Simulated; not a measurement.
# K+ + FI (KIF+): an exchange reaction of three atoms

How does the energy of K+ + FI (the system K + FI), charge +1 change over two coordinates at once? A grid of runs gives the map.

Program: an electronic-structure code. Level of theory: RKS PBE0-D4/def2-TZVPD. These are calculated values, not measurements.

## (1) The part K+ alone, at the geometry typed

File input.yaml:

```yaml
crystal:
  periodic: [false, false, false]
  atoms:
    - { symbol: K, position_ang: [0.0, 0.0, 0.0] }
total_charge: 1
basis:
  gaussian: { orbitals: def2-TZVPD }
hamiltonian:
  xc: pbe0
```

Started as:

```
dft run input.yaml --threads 1 --pin off --max-ram 2560MiB --backend cpu --events-out ev --progress --plain --runs-dir out
```

Standard output:

```text
Warning: RAYON_NUM_THREADS=1 ignored (pool sized by the plan → 1); use --threads N
Engine: dft, aarch64-unknown-linux-gnu
Functional definition: PBE0
  parameter a = 0.25
  parameter kappa = 0.804
  parameter beta = 0.06672455060314922
  exchange = (1 - a)*pbe_x(kappa = kappa, mu = beta*pi^2/3) + a*exact_x
  correlation = pbe_c(beta = beta)
306 factors; their error is unknown
mean field evaluation 1: about -16315.2785 eV, gradient 1.1e0 eV
mean field evaluation 2: about -16315.2802 eV, gradient 5.3e-1 eV
mean field evaluation 4: about -16315.3573 eV, gradient 4.5e-2 eV
mean field evaluation 8: about -16315.3573 eV, gradient 7.5e-5 eV
mean field -16315.35733870 eV, -599.5783232509 hartree, gradient 7.5e-5 eV, S^2 0.000000; 0 other end points of the search recorded, 0 dependent functions left out
reference -16315.35735592 eV, -599.5783238838 hartree; 9, 9 occupied and 27, 27 virtual orbitals, 306 factors
Total energy: -16315.35735592 eV, -599.5783238838 hartree
```

Run time: 0.82 s. Hardware: 1 thread of Arm Neoverse N1, shared host; peak memory 0.077 GiB.

## (2) Reference run: IF, relaxed

File input.yaml:

```yaml
crystal:
  periodic: [false, false, false]
  atoms:
    - { symbol: F, position_ang: [0.0, 0.0, 0.0] }
    - { symbol: I, position_ang: [1.99, 0.0, 0.0] }
basis:
  gaussian: { orbitals: def2-TZVPD }
hamiltonian:
  xc: pbe0
  dispersion: d4
output:
  forces: true
relax:
  f_tol: 0.003
  max_steps: 120
```

Started as:

```
dft run input.yaml --threads 1 --pin off --max-ram 2560MiB --backend cpu --events-out ev --progress --plain --runs-dir out
```

Standard output (excerpt; [...] marks lines left out):

```text
Warning: RAYON_NUM_THREADS=1 ignored (pool sized by the plan → 1); use --threads N
[...]
Functional definition: PBE0
[...]
656 factors; their error is unknown
[...]
mean field -10815.80296019 eV, -397.4734275723 hartree, gradient 2.8e-5 eV, S^2 0.000000; 0 other end points of the search recorded, 0 dependent functions left out
[...]
reference -10815.80299055 eV, -397.4734286881 hartree; 17, 17 occupied and 82, 82 virtual orbitals, 656 factors
relax step   1: F+E_penalty+E_count = -10815.81850614 eV  Δ(F+E_penalty+E_count) = +0.000e0 eV  max|allowed force component| = 1.667e0 eV/Å  Δτ_max = 0.0000 Å  (27 SCF iters, accepted)
[...]
relax step   4: F+E_penalty+E_count = -10815.89397125 eV  Δ(F+E_penalty+E_count) = +1.652e-5 eV  max|allowed force component| = 3.036e-2 eV/Å  Δτ_max = 0.0008 Å  (33 SCF iters, rejected (line search))
[...]
relax step   5: F+E_penalty+E_count = -10815.89399016 eV  Δ(F+E_penalty+E_count) = -2.385e-6 eV  max|allowed force component| = 4.241e-6 eV/Å  Δτ_max = 0.0002 Å  (33 SCF iters, accepted)
656 factors; their error is unknown
[...]
mean field -10815.87839769 eV, -397.4761998493 hartree, gradient 9.6e-6 eV, S^2 0.000000; 1 other end points of the search recorded, 0 dependent functions left out
[...]
reference -10815.87842859 eV, -397.4762009851 hartree; 17, 17 occupied and 82, 82 virtual orbitals, 656 factors
Total energy: -10815.89402107 eV, -397.4767739979 hartree
Atom 0 at     0.042157     0.000000    -0.000000 Å, force    -0.000004    -0.000000    -0.000000 eV/Å
Atom 1 at     1.947843    -0.000000     0.000000 Å, force     0.000004     0.000000     0.000000 eV/Å
Dipole moment:     0.378580     0.000000     0.000000 e Å
```

It took 20 s on 1 thread of Arm Neoverse N1, shared host; peak memory 0.15 GiB.

Along the way:

```
step  energy from step 1 (eV)  largest force component (eV/Å)
   1                   0.0000                          1.6668
   2                  -0.0751                          0.1429
   3                  -0.0755                          0.0108
   4                  -0.0755                          0.0304
   5                  -0.0755                          0.0000
```

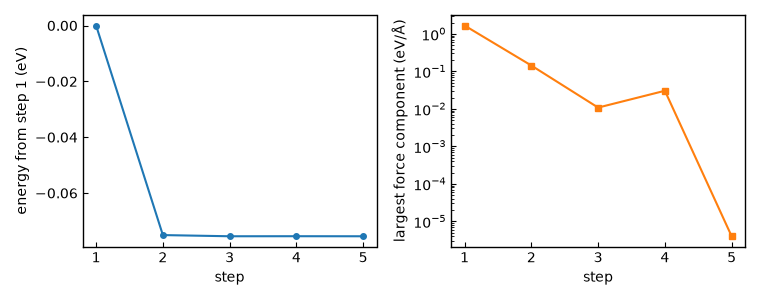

Energy and force, step by step.

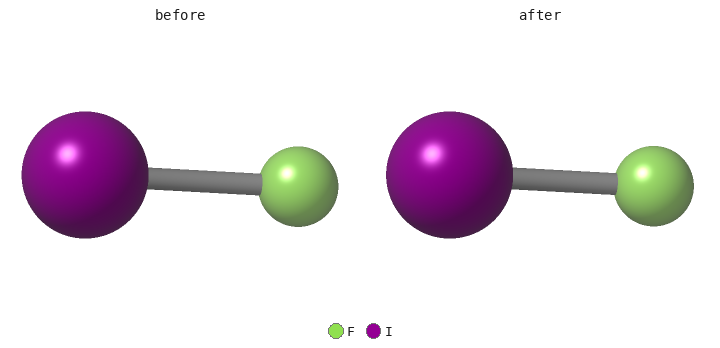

Before and after, at one scale.

The bond:

```
 bond  before (Å)  after (Å)  change (Å)
F1–I2       1.990      1.906      -0.084
```

## (3) Setting up the map

- distance K1–F2: 16 values from 2.104 to 3.704 Å
- distance F2–I3: 16 values from 1.592 to 3.192 Å

Nothing else is relaxed (the angle K1–F2–I3 is fixed at 180 degrees). Energies count from K with charge +1 far from the relaxed FI (each part in its own basis).

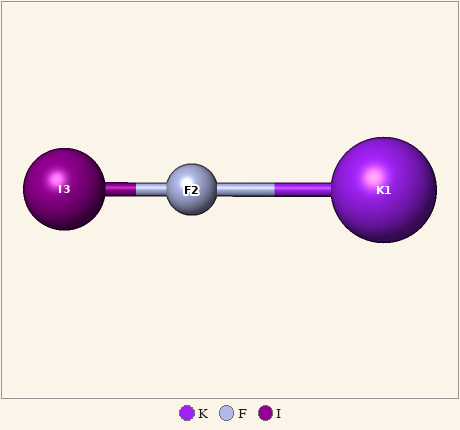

The geometry at distance K1–F2 = 2.698 Å, distance F2–I3 = 1.789 Å.

Below, 3 of the grid's runs; all are launched alike.

## (4) Point distance K1–F2 = 2.698 Å, distance F2–I3 = 1.789 Å

File input.yaml:

```yaml
crystal:
  periodic: [false, false, false]
  atoms:
    - { symbol: K, position_ang: [-2.698, 0.0, 0.0] }
    - { symbol: F, position_ang: [0.0, 0.0, 0.0] }
    - { symbol: I, position_ang: [1.789, 0.0, 0.0] }
total_charge: 1
basis:
  gaussian: { orbitals: def2-TZVPD }
hamiltonian:
  xc: pbe0
  dispersion: d4
output:
  forces: true
```

Started as:

```
dft run input.yaml --threads 1 --pin off --max-ram 2560MiB --backend cpu --events-out ev --progress --plain --runs-dir out
```

Standard output (excerpt; [...] marks lines left out):

```text
Warning: RAYON_NUM_THREADS=1 ignored (pool sized by the plan → 1); use --threads N
[...]
Functional definition: PBE0
[...]
1031 factors; their error is unknown
[...]
mean field -27131.44406277 eV, -997.0621789535 hartree, gradient 7.0e-6 eV, S^2 0.000000; 0 other end points of the search recorded, 0 dependent functions left out
[...]
reference -27131.44409629 eV, -997.0621801855 hartree; 26, 26 occupied and 109, 109 virtual orbitals, 1031 factors
Total energy: -27131.48268060 eV, -997.0635981324 hartree
Atom 0 at    -2.698000     0.000000     0.000000 Å, force     0.086106    -0.000000    -0.000000 eV/Å
Atom 1 at     0.000000     0.000000     0.000000 Å, force    -4.999903     0.000000     0.000000 eV/Å
Atom 2 at     1.789000     0.000000     0.000000 Å, force     4.913797    -0.000000    -0.000000 eV/Å
Dipole moment:    -2.613094    -0.000000     0.000000 e Å
```

Run time: 9.7 s. Hardware: 1 thread of Arm Neoverse N1, shared host; peak memory 0.27 GiB.

On the map this point reads −22 kJ/mol.

## (5) Grid point distance K1–F2 = 2.590 Å, distance F2–I3 = 1.976 Å

File input.yaml:

```yaml
crystal:
  periodic: [false, false, false]
  atoms:
    - { symbol: K, position_ang: [-2.59, 0.0, 0.0] }
    - { symbol: F, position_ang: [0.0, 0.0, 0.0] }
    - { symbol: I, position_ang: [1.976, 0.0, 0.0] }
total_charge: 1
basis:
  gaussian: { orbitals: def2-TZVPD }
hamiltonian:
  xc: pbe0
  dispersion: d4
output:
  forces: true
```

Started as:

```
dft run input.yaml --threads 1 --pin off --max-ram 2560MiB --backend cpu --events-out ev --progress --plain --runs-dir out
```

Standard output (excerpt; [...] marks lines left out):

```text
Warning: RAYON_NUM_THREADS=1 ignored (pool sized by the plan → 1); use --threads N
[...]
Functional definition: PBE0
[...]
1031 factors; their error is unknown
[...]
mean field -27131.77810234 eV, -997.0744546814 hartree, gradient 4.0e-5 eV, S^2 0.000000; 0 other end points of the search recorded, 0 dependent functions left out
[...]
reference -27131.77813529 eV, -997.0744558921 hartree; 26, 26 occupied and 109, 109 virtual orbitals, 1031 factors
Total energy: -27131.81691129 eV, -997.0758808837 hartree
Atom 0 at    -2.590000     0.000000     0.000000 Å, force     0.066798    -0.000000    -0.000000 eV/Å
Atom 1 at     0.000000     0.000000     0.000000 Å, force     0.527915    -0.000000     0.000000 eV/Å
Atom 2 at     1.976000     0.000000     0.000000 Å, force    -0.594714     0.000000    -0.000000 eV/Å
Dipole moment:    -2.406241    -0.000000    -0.000000 e Å
```

Wall time 9.7 s (1 thread of Arm Neoverse N1, shared host); peak memory 0.27 GiB.

On the map this point reads −55 kJ/mol.

## (6) Grid point distance K1–F2 = 2.698 Å, distance F2–I3 = 1.976 Å

input.yaml, as its differences from that of step 5:

```diff
@@ -3,3 +3,3 @@
   atoms:
-    - { symbol: K, position_ang: [-2.59, 0.0, 0.0] }
+    - { symbol: K, position_ang: [-2.698, 0.0, 0.0] }
     - { symbol: F, position_ang: [0.0, 0.0, 0.0] }
```

Started as:

```
dft run input.yaml --threads 1 --pin off --max-ram 2560MiB --backend cpu --events-out ev --progress --plain --runs-dir out
```

Standard output (excerpt; [...] marks lines left out):

```text
Warning: RAYON_NUM_THREADS=1 ignored (pool sized by the plan → 1); use --threads N
[...]
Functional definition: PBE0
[...]
1031 factors; their error is unknown
[...]
mean field -27131.76266965 eV, -997.0738875405 hartree, gradient 4.1e-5 eV, S^2 0.000000; 0 other end points of the search recorded, 0 dependent functions left out
[...]
reference -27131.76270276 eV, -997.0738887571 hartree; 26, 26 occupied and 109, 109 virtual orbitals, 1031 factors
Total energy: -27131.80308329 eV, -997.0753727144 hartree
Atom 0 at    -2.698000     0.000000     0.000000 Å, force     0.176452     0.000000    -0.000000 eV/Å
Atom 1 at     0.000000     0.000000     0.000000 Å, force     0.468822    -0.000000     0.000000 eV/Å
Atom 2 at     1.976000     0.000000     0.000000 Å, force    -0.645274     0.000000    -0.000000 eV/Å
Dipole moment:    -2.511575     0.000000     0.000000 e Å
```

It took 10 s on 1 thread of Arm Neoverse N1, shared host; peak memory 0.27 GiB.

On the map this point reads −53 kJ/mol.

## (7) All points together

256 points were computed. Energies in kJ/mol, from K with charge +1 far from the relaxed FI (each part in its own basis); the table lists every other line.

```tsv
distance F2–I3 (Å) ↓, distance K1–F2 (Å) →	2.104	2.221	2.391	2.590	2.811	3.048	3.301	3.567
3.055	240	225	219	223	233	244	254	264
2.789	183	167	160	163	172	182	192	201
2.536	116	98	90	92	99	108	117	126
2.299	46	28	17	18	24	31	39	47
2.078	−7	−27	−40	−41	−37	−31	−24	−17
1.879	−10	−32	−47	−50	−48	−44	−39	−34
1.709	79	55	37	32	32	34	37	41
1.592	244	217	198	191	190	190	191	194
```

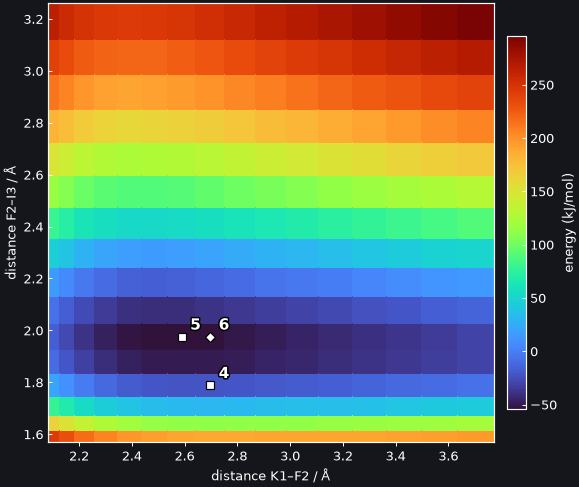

The map; numbers mark the steps of this session that print a point's run. Drawn: one coloured cell a grid point.

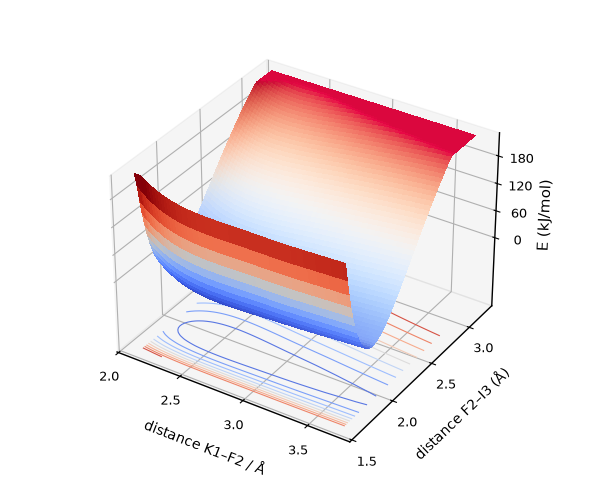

The same map in relief. In the figure: a relief with its contours projected below, the highest walls cut off. Between grid points the surface is interpolated.

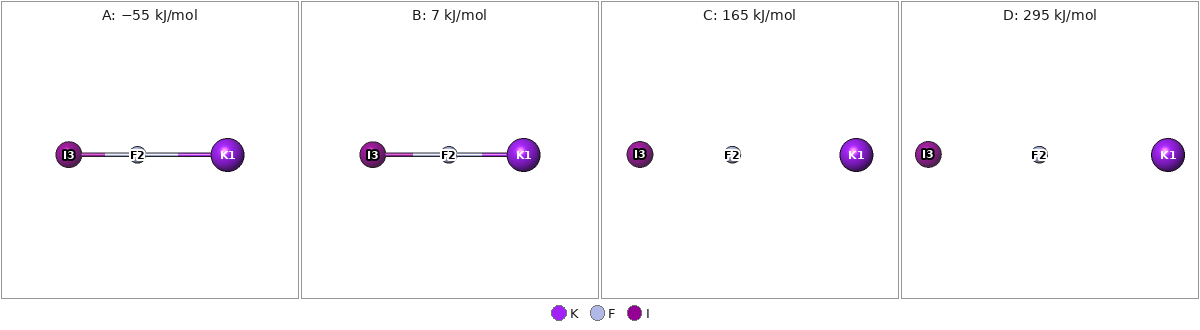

Structures on the grid, at one scale: A at distance K1–F2 = 2.590 Å, distance F2–I3 = 1.976 Å; B at distance K1–F2 = 2.151 Å, distance F2–I3 = 2.186 Å; C at distance K1–F2 = 3.567 Å, distance F2–I3 = 2.661 Å; D at distance K1–F2 = 3.704 Å, distance F2–I3 = 3.192 Å.

The largest force on an atom (eV/Å) at each point:

```csv
"distance F2–I3 (Å) ↓, distance K1–F2 (Å) →",2.104,2.221,2.391,2.590,2.811,3.048,3.301,3.567
3.055,3.8,2.8,2.0,2.0,2.1,2.1,2.1,2.1
2.789,4.5,3.5,2.7,2.7,2.7,2.7,2.8,2.8
2.536,5.1,4.1,3.3,3.2,3.2,3.3,3.3,3.3
2.299,5.2,4.2,3.4,3.2,3.3,3.3,3.4,3.4
2.078,4.1,3.1,2.3,2.0,2.1,2.2,2.3,2.3
1.879,2.6,1.9,1.8,1.7,1.7,1.6,1.6,1.5
1.709,9.9,9.7,9.5,9.4,9.4,9.2,9.1,9.1
1.592,20.3,20.1,19.9,19.7,19.6,19.4,19.4,19.3
```

## (8) Results

| quantity | value |
| --- | --- |
| lowest point | distance K1–F2 = 2.590 Å, distance F2–I3 = 1.976 Å, −55 kJ/mol |
| highest computed point | distance K1–F2 = 3.704 Å, distance F2–I3 = 3.192 Å, 350 kJ/mol above the lowest |
| largest force on an atom (eV/Å) | 0.6 at distance K1–F2 = 2.590 Å, distance F2–I3 = 1.976 Å to 20.3 at distance K1–F2 = 2.104 Å, distance F2–I3 = 1.592 Å; 0.6 at the lowest point |
| time for the whole task | 66 min on 1 thread, shared host |

The lowest computed point is at distance K1–F2 = 2.590 Å, distance F2–I3 = 1.976 Å, −55 kJ/mol from K with charge +1 far from the relaxed FI (each part in its own basis). No other kind of well shows on this grid. The highest computed point, distance K1–F2 = 3.704 Å, distance F2–I3 = 3.192 Å, lies 350 kJ/mol above the lowest. Round the minimum the two coordinates are nearly uncoupled. The reference is spin-restricted, so regions with a bond pulled apart lie too high.
